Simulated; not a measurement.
# IrCl₃ bilayer: electron bands

IrCl₃ bilayer; a = 5.988 Å in the plane. These bands were computed with PBEsol (a plane-wave cutoff of 420 eV and 12 × 12 × 1 k-points). Zero is the top of the valence band.

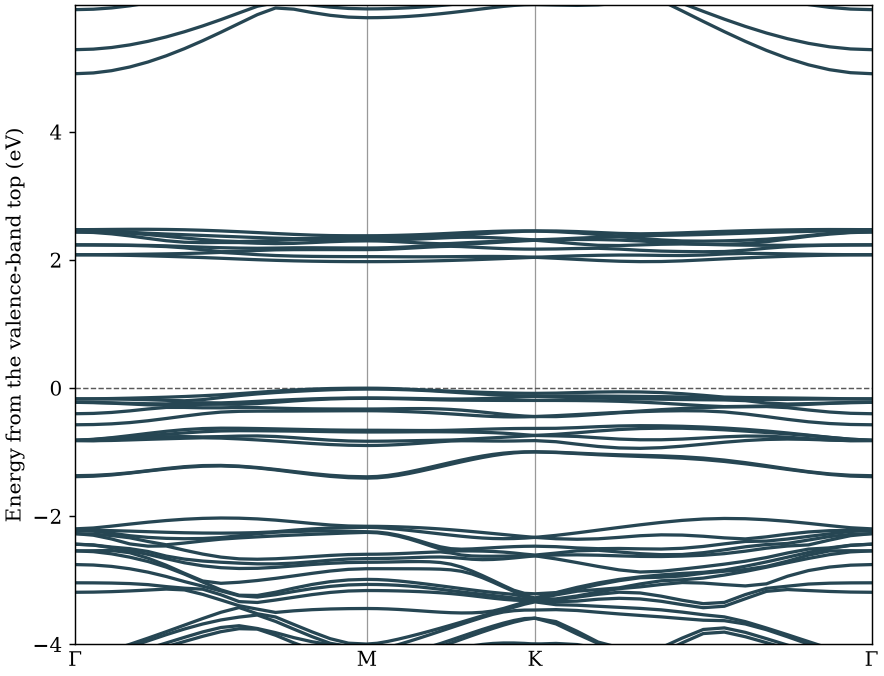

**Where on the path is the highest filled state?** At M.

**Where does the lowest empty state lie?** At M.

**Is the gap on this path direct, and how large is it?** Direct, 1.98 eV.

Gaps from PBEsol tend to fall short of measured ones, often by a third or more. Spin–orbit coupling is left out.

Measured cost: 3 min on 4 threads of Arm Neoverse V1, shared host (SCF, bands and DOS, PBEsol-D3(BJ), IrCl3, 16 atoms, k-mesh 12×12×1, cutoff 420 eV).
